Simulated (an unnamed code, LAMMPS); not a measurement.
# Molecular dynamics of glassy 58SiO2-21B2O3-11Na2O-11K2O (mol %) (65 atoms), part 3 of 3

Aim: follow glassy 58SiO2-21B2O3-11Na2O-11K2O (mol %) (65 atoms) for a short time with forces from DFT, then look at structure and electrons in the last frame.

unnamed code; Kohn-Sham DFT, PBE, PAW (set soft_2), plane waves.

The cell: 11 Si, 8 B, 4 Na, 4 K and 38 O. The quench rate of 20 K/ps is orders of magnitude faster than experiment. The network of bonds at the start is that of the classical potential that made the cell. Sampling is at Γ alone, for a cell whose shortest periodic width is 10 Å.

So far, density (g/cm³): step 5 (distances and neighbours late in the run) 2.32.

**6. Single point at the last frame**

The last frame is solved again with fuller output, to read the electronic structure of a thermally displaced geometry.

File input.yaml:

```yaml
crystal:
  lattice:
    - [9.63941, 0.0, 0.0]
    - [0.0, 9.63941, 0.0]
    - [0.0, 0.0, 9.63941]
  atoms:
    - { symbol: Si, position: [0.47296, 0.04597, 0.2232] }
    - { symbol: Si, position: [0.19649, 0.16539, 0.32174] }
    - { symbol: Si, position: [0.90194, 0.83962, 0.56532] }
    - { symbol: Si, position: [0.71258, 0.075, 0.63277] }
    - { symbol: Si, position: [0.16857, 0.00238, 0.60242] }
    - { symbol: Si, position: [0.48526, 0.36218, 0.85848] }
    - { symbol: Si, position: [0.73505, 0.7022, 0.02722] }
    - { symbol: Si, position: [0.81535, 0.0107, 0.93601] }
    - { symbol: Si, position: [0.19891, 0.26526, 0.79599] }
    - { symbol: Si, position: [0.66068, 0.66576, 0.61905] }
    - { symbol: Si, position: [0.14065, 0.07671, 0.0141] }
    - { symbol: B, position: [0.82578, 0.43409, 0.01578] }
    - { symbol: B, position: [0.35545, 0.9064, 0.92698] }
    - { symbol: B, position: [0.71334, 0.38481, 0.63679] }
    - { symbol: B, position: [0.65649, 0.22051, 0.08335] }
    - { symbol: B, position: [0.47611, 0.6546, 0.86121] }
    - { symbol: B, position: [0.49619, 0.78147, 0.39579] }
    - { symbol: B, position: [0.43487, 0.97443, 0.68754] }
    - { symbol: B, position: [0.9426, 0.38958, 0.78055] }
    - { symbol: Na, position: [0.80517, 0.62171, 0.3785] }
    - { symbol: Na, position: [0.95283, 0.34945, 0.45307] }
    - { symbol: Na, position: [0.47934, 0.72541, 0.13433] }
    - { symbol: Na, position: [0.73226, 0.94025, 0.30307] }
    - { symbol: K, position: [0.06238, 0.70613, 0.8727] }
    - { symbol: K, position: [0.26152, 0.53041, 0.53622] }
    - { symbol: K, position: [0.14746, 0.80482, 0.24094] }
    - { symbol: K, position: [0.49442, 0.41821, 0.25893] }
    - { symbol: O, position: [0.74572, 0.36441, 0.10589] }
    - { symbol: O, position: [0.52624, 0.28168, 0.00414] }
    - { symbol: O, position: [0.96674, 0.73882, 0.44802] }
    - { symbol: O, position: [0.80962, 0.98048, 0.52368] }
    - { symbol: O, position: [0.36281, 0.16014, 0.29039] }
    - { symbol: O, position: [0.8058, 0.74521, 0.66914] }
    - { symbol: O, position: [0.62053, 0.38025, 0.75503] }
    - { symbol: O, position: [0.15578, 0.31219, 0.37119] }
    - { symbol: O, position: [0.40379, 0.68085, 0.36893] }
    - { symbol: O, position: [0.7207, 0.23542, 0.5867] }
    - { symbol: O, position: [0.61009, 0.65697, 0.94135] }
    - { symbol: O, position: [0.83054, 0.8325, 0.94773] }
    - { symbol: O, position: [0.14202, 0.04563, 0.44028] }
    - { symbol: O, position: [0.9795, 0.03939, 0.97498] }
    - { symbol: O, position: [0.8967, 0.35639, 0.90517] }
    - { symbol: O, position: [0.14026, 0.09065, 0.18306] }
    - { symbol: O, position: [0.85958, 0.41766, 0.65991] }
    - { symbol: O, position: [0.66715, 0.51117, 0.54358] }
    - { symbol: O, position: [0.31452, 0.93683, 0.62431] }
    - { symbol: O, position: [0.18781, 0.22951, 0.9585] }
    - { symbol: O, position: [0.21533, 0.94369, 0.95385] }
    - { symbol: O, position: [0.41125, 0.51957, 0.87949] }
    - { symbol: O, position: [0.04644, 0.89631, 0.64856] }
    - { symbol: O, position: [0.49151, 0.90918, 0.3332] }
    - { symbol: O, position: [0.85249, 0.57505, 0.02289] }
    - { symbol: O, position: [0.79524, 0.04228, 0.77159] }
    - { symbol: O, position: [0.36079, 0.2947, 0.76949] }
    - { symbol: O, position: [0.52821, 0.68892, 0.72364] }
    - { symbol: O, position: [0.7159, 0.74597, 0.1816] }
    - { symbol: O, position: [0.42857, 0.98243, 0.82784] }
    - { symbol: O, position: [0.15177, 0.14643, 0.68965] }
    - { symbol: O, position: [0.08449, 0.3951, 0.7532] }
    - { symbol: O, position: [0.43471, 0.95737, 0.08344] }
    - { symbol: O, position: [0.7157, 0.12756, 0.9916] }
    - { symbol: O, position: [0.55212, 0.01221, 0.62233] }
    - { symbol: O, position: [0.37221, 0.74891, 0.9264] }
    - { symbol: O, position: [0.61156, 0.15344, 0.21555] }
    - { symbol: O, position: [0.61722, 0.75827, 0.47564] }
kpoints:
  mp_grid: { grid: [1, 1, 1] }
hamiltonian:
  xc: pbe
scf:
  occupations: { method: fixed }
output:
  forces: true
  stress: true
  populations: true
  dos:
    method: { smearing: { sigma: 0.08 } }
    de: 0.1
    projected: { site_lists: { B: [B], K: [K], Na: [Na], O: [O], Si: [Si] } }
  eigenvalues: true
  write_density: true
  write_potential: true
  volumetric_format: npy
  elf: true
```

Run with:

```console
dft run input.yaml --threads 4 --pin off --max-ram 8192MiB --backend cpu --events-out ev --progress --plain --runs-dir out
```

Numbers of over 12 decimals in the logs are rounded to 6 here.

Log:

```text
[...]
Crystal: 65 atoms, lattice volume = 895.677 Å³
Basis set: ecut = 420 eV, 17461 PW (Γ), exchange–correlation on 144×144×144 points (8 copies of the dense FFT grid, shifted against one another)
Bands: 249, of which v1, the nominal top of the filled ones, is band 184 counted from 1 (183 counted from 0)
Symmetry: 1 space group operations
[...]
k-points: 1
[...]
SCF iter   1: F=—  HF=-41961.198135 eV  |F-HF|=—  |Δ(HF+E_count)|=         —  Δρ=2.33e-3  dr2=4.49e-2  ethr=1.77e-3  ⟨swp⟩=5.0  Hψ=887  notcnv=0  defer=63
[...]
SCF iter   9: F=-41961.207334 eV  HF=-41961.207334 eV  |F-HF|=1.02e-8  |Δ(HF+E_count)|=   6.05e-9  Δρ=1.71e-6  dr2=2.70e-8  ethr=2.72e-11  ⟨swp⟩=21.0  Hψ=2527  notcnv=0
SCF 1 converged in 9 iterations: F = -41961.207334 eV  dr2 = 2.70e-8
[...]
WARN: The input density's exchange-correlation potential varies sharply where the density is thin. Do not read a vacuum level from v_tot or v_xc, or from such a field of the output density. On a cell that repeats whose density bears no net charge and no dipole along the vacuum's axis use v_es (v_loc + v_h of the components); [...]
SCF converged after 9 iterations
Free energy (F): -41961.207334 eV
[...]
Internal energy: -41961.207334 eV  (E = F + TS)
E sigma→0 (E₀):  -41961.207334 eV
Fermi energy:    2.973777 eV
[...]
--- Forces (eV/Å), atoms counted from 1 ---
  atom   1  Si    -0.72075592    -0.91105504    -0.78472722
  atom   2  Si     0.29510240    -1.50317654     1.19651581
  atom   3  Si     1.90153028     0.15396894    -0.39814916
  atom   4  Si    -0.58844167    -0.06564569    -0.61196488
  atom   5  Si    -2.27999465     1.33747587    -0.83779015
  atom   6  Si     2.16021045     1.92841386     0.38121138
  atom   7  Si     3.72179360     1.95598062    -0.14660031
  atom   8  Si     2.36826281    -1.61798331    -1.36561739
  atom   9  Si    -0.61520944     1.04641866    -0.83339755
  atom  10  Si    -2.65125008     1.17717953    -0.36914945
  atom  11  Si    -2.51481746     0.87604502     0.89034618
  atom  12  B      0.66488469    -1.27040988    -1.56019259
  atom  13  B      1.91328984    -1.44962813     1.22899480
  atom  14  B     -0.98282019    -0.68129848     1.41181334
[...]
atom  64  O      0.28490037    -0.18777969    -0.43361698
  atom  65  O      0.35627732    -0.07867499     0.53634032
  max |Σ_I F_I| component: 5.31e-5 eV/Å
--- Stress (GPa, compression-positive) ---
        1.586964       0.085415       0.240757
        0.085420      -2.507395       1.648673
        0.240758       1.648678       3.011093
  P = ⅓ Tr σ = 0.6969 GPa (6.969 kbar)
--- Band table (eV) ---
[...]
--- Löwdin populations: 65 sites ---
  site symbol       q [e]
     0     Si      2.3560
     1     Si      2.3156
     2     Si      2.3511
[...]
64      O      6.6534
  spilling = 0.009910 (of n_electrons = 368.000000)
```

Run time: 8.1 s. Hardware: 4 threads of Arm Neoverse V2, shared host; peak memory 1.1 GiB; 30 s of CPU time.

The program notes that the exchange-correlation potential is rough where the density is thin.

Numbers from this run:

* free energy: -41961.2073 eV
* free energy per atom: -645.5570 eV/atom
* SCF cycles: 9
* pressure: 0.6969 GPa
* r.m.s. force component: 1.017 eV/Å
* longest force: 4.207 eV/Å
* Fermi energy: 2.974 eV
* gap (highest filled to lowest empty level): 3.709 eV
* spilling of the projection: 0.00991

Length of the force by element:

```
element  coordination  atoms  mean length of the force (eV/Å)  spread  least   most
      B           all      8                             1.97   0.618  0.786   2.82
      K           all      4                            0.326  0.0895  0.226  0.456
     Na           all      4                            0.813   0.510  0.368   1.68
      O           all     38                             1.39   0.675  0.441   2.97
     Si           all     11                             2.40   0.924  0.852   4.21
```

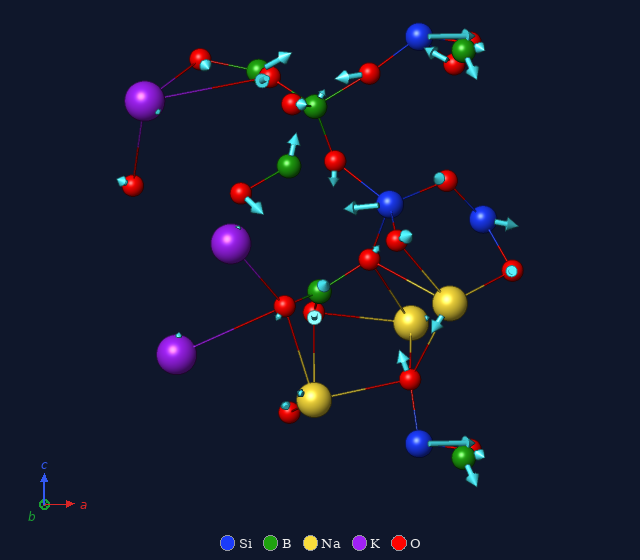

Forces as arrows; the longest in the cell is 4.21 eV/Å. Drawn is a slice 5 Å thick, seen along the normal of the ac plane.

Löwdin charges by element (they lack the spilled electrons, 0.056 e an atom on average):

| element | coordination | atoms | mean charge (e) | spread | least | most |
| --- | --- | --- | --- | --- | --- | --- |
| B | all | 8 | 0.598 | 0.0348 | 0.534 | 0.651 |
| K | all | 4 | 0.878 | 0.0035 | 0.872 | 0.882 |
| Na | all | 4 | 0.820 | 0.0152 | 0.796 | 0.837 |
| O | all | 38 | -0.703 | 0.139 | -0.982 | -0.391 |
| Si | all | 11 | 1.71 | 0.0477 | 1.64 | 1.77 |

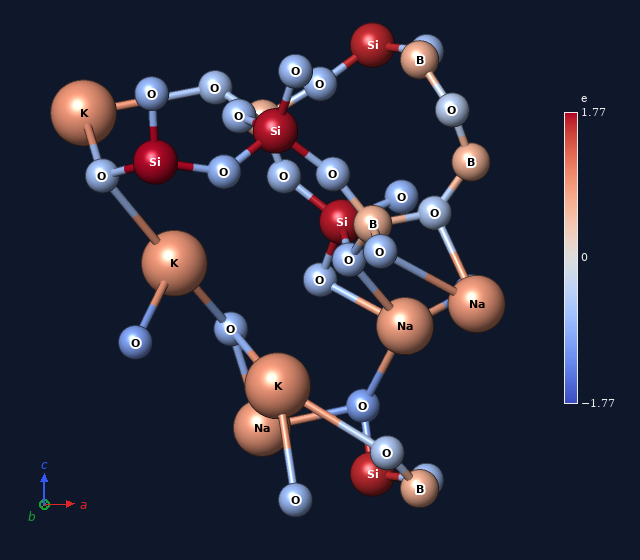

Atoms coloured by Löwdin charge. Drawn is a slice 5 Å thick, seen along the normal of the ac plane.

States in the cell by windows of 1 eV, zero at the Fermi level; the larger projections on atomic orbitals stand beside the total:

| from (eV) | to (eV) | total | O p | Si p |
| --- | --- | --- | --- | --- |
| -10 | -9 | 6.4 | 4.3 | 0.2 |
| -9 | -8 | 11.6 | 7.9 | 0.5 |
| -8 | -7 | 13.4 | 9.4 | 1.0 |
| -7 | -6 | 16.9 | 12.3 | 2.1 |
| -6 | -5 | 17.9 | 13.2 | 2.0 |
| -5 | -4 | 19.0 | 14.6 | 1.2 |
| -4 | -3 | 31.6 | 26.7 | 1.5 |
| -3 | -2 | 39.7 | 36.3 | 1.0 |
| -2 | -1 | 36.2 | 34.0 | 0.6 |
| -1 | 0 | 34.6 | 33.2 | 0.4 |
| 0 | 1 | 0.6 | 0.6 | 0.0 |
| 1 | 3 | 0.0 | 0.0 | 0.0 |
| 3 | 4 | 2.0 | 0.1 | 0.0 |
| 4 | 5 | 0.0 | 0.0 | 0.0 |

The curve was stored every 0.100 eV, coarse against its broadening of 0.08 eV, so these counts are rough.

With fixed occupations the program's Fermi level is the highest filled level; weight inside the gap is the broadening of levels at its edges.

Between -26 and -10 eV lie 124 more states.

The stored curve holds about 352 of the 368 electrons; the rest, give or take the few that broadening carries across the Fermi level, lie in deeper levels below its range.

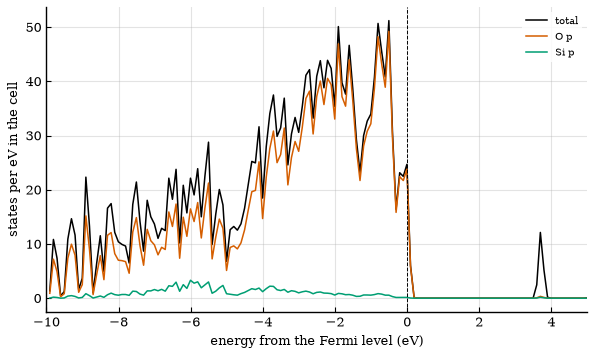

Total and projected density of states, with the broadening of the input.

The levels nearest the highest filled one (over half full), pooled over k-points and spins:

| level less the highest filled one (eV) | occupation |
| --- | --- |
| -0.443 | 2 |
| -0.347 | 2 |
| -0.207 | 2 |
| -0.156 | 2 |
| -0.0331 | 2 |
| 0 | 2 |
| 3.71 | 0 |
| 5.19 | 0 |
| 5.32 | 0 |
| 5.57 | 0 |
| 5.86 | 0 |
| 5.98 | 0 |

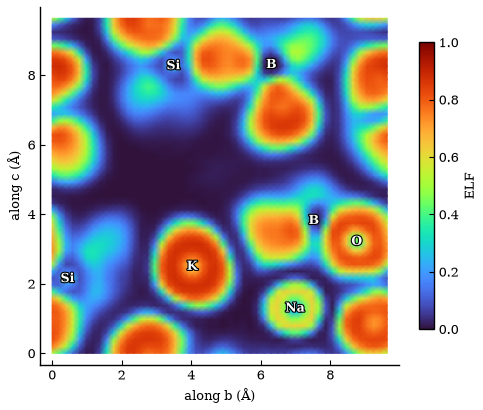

ELF in the bc plane at fractional x = 0.476, with atoms of Si and B and Na and K and O within 0.2 Å of it. It is the smooth field of the valence electrons, not physical close to the nuclei.

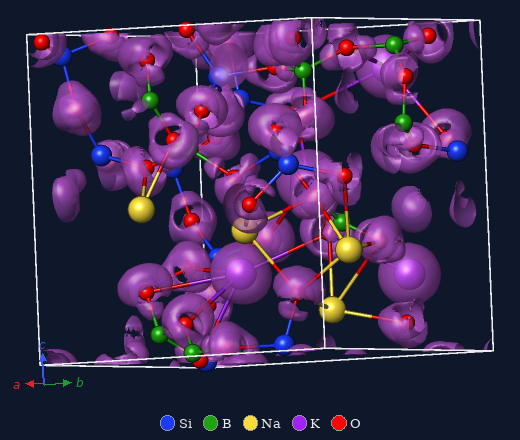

Surface of ELF = 0.81. Bonds to atoms that aren't drawn are left out.

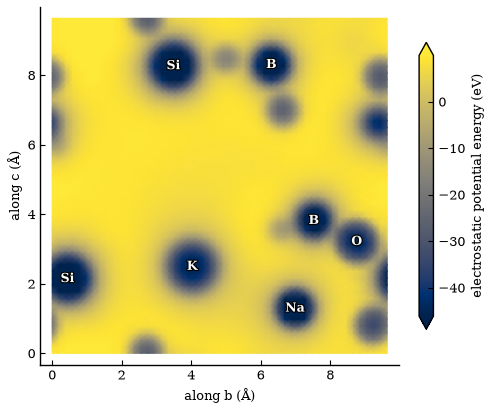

Electrostatic potential energy in the bc plane at fractional x = 0.476, with atoms of Si and B and Na and K and O within 0.2 Å of it. With pseudopotentials it is smooth inside the atoms' cores, unlike the true potential.

Mean Löwdin charges: B +0.60, K +0.88, Na +0.82, O -0.70, Si +1.71 e (they miss 0.99 % of the electrons, so they add up to more than the cell's charge).

The surroundings of Si7, which bears the longest force, nearest first, numbered as they follow in the input and with coordinates relative to it.

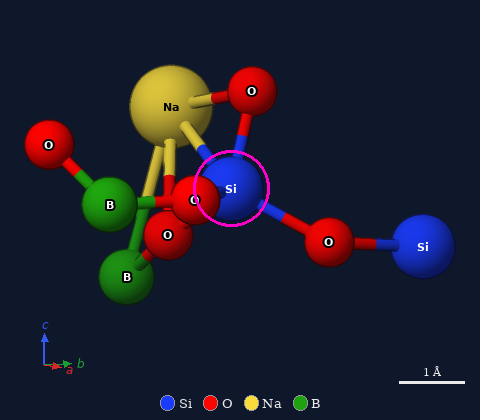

The atoms of the table, within 3.3 Å (arrows a, b, c point along x, y, z); some may hide others; the central atom is ringed.

| atom | x | y | z | distance (Å) | bonds | Löwdin charge (e) | Fx | Fy | Fz (eV/Å) |
| --- | --- | --- | --- | --- | --- | --- | --- | --- | --- |
| Si7 | 0.00 | 0.00 | 0.00 | 0.00 | 4 | 1.64 | 3.72 | 1.96 | -0.15 |
| O38 | -1.20 | -0.44 | -0.83 | 1.53 | 3 | -0.69 | -2.14 | -0.92 | -0.24 |
| O56 | -0.18 | 0.42 | 1.49 | 1.56 | 4 | -0.98 | -0.59 | 0.07 | 1.65 |
| O52 | 1.13 | -1.23 | -0.04 | 1.67 | 3 | -0.64 | 0.64 | -0.94 | -0.31 |
| O39 | 0.92 | 1.26 | -0.77 | 1.74 | 3 | -0.80 | -1.71 | 1.15 | 0.88 |
| Na22 | -2.46 | 0.22 | 1.03 | 2.68 | 6 | 0.83 | -0.42 | 0.34 | 0.20 |
| B12 | 0.87 | -2.58 | -0.11 | 2.73 | 3 | 0.63 | 0.66 | -1.27 | -1.56 |
| B16 | -2.50 | -0.46 | -1.60 | 3.00 | 4 | 0.57 | 0.40 | 0.15 | 0.66 |
| Si8 | 0.77 | 2.97 | -0.88 | 3.20 | 4 | 1.73 | 2.37 | -1.62 | -1.37 |
| O28 | 0.10 | -3.26 | 0.76 | 3.34 | 3 | -0.48 | -0.80 | -1.41 | 0.99 |

The column of bonds counts only the pairs O-Si within 2.16 Å, O-B within 1.83 Å, O-K within 3.48 Å, O-Na within 2.77 Å; other neighbours, such as metal atoms beside each other in a compound, aren't counted, and periodic images can show an atom twice.

**7. What came out**

- mean temperature, second half: 564.2 K
- temperature swing, second half: 39.4 K
- mean pressure, second half: -0.2427 GPa
- slope of the conserved energy against time, by least squares: -0.009 meV/atom/ps
- free energy per atom: -645.5570 eV/atom
- pressure: 0.6969 GPa
- r.m.s. force component: 1.017 eV/Å
- gap (highest filled to lowest empty level): 3.709 eV
- wall time of the 3 DFT runs: 32 min

**Reading.** Over the second half of 652 fs the temperature averages 564 K with swings of 39 K r.m.s. The conserved energy stays within 0.18 meV/atom, peak to peak. The mean temperature of 564 K lies well off the 300 K of the input: without a thermostat, the energy that the start releases heats the cell. The run spans 0.65 ps, too short for its means to be equilibrium values. 90 % of the oxygens bridge two formers (Si and B) and 10 % are non-bridging. The highest filled and lowest empty levels differ by 3.71 eV (at Γ alone); a semilocal functional tends to put such gaps too low. In a disordered cell it changes from sample to sample, and tail or defect levels can set it.

Caveats: The stress is far from hydrostatic: its diagonal is 1.6, -2.5, 3.0 GPa, compression counted positive. The pressure of a single frame lacks the kinetic term, about 0.57 GPa here.

[Logs are printed without paths, hosts, clocks, repeated set-up lines and the standing remarks that a program may print on its own settings, such as how far it seeks lower states.]

[Hosts, paths, dates, database ids (printed as entryN), source tags and the programs' standing remarks are cut or masked in the printed files.]
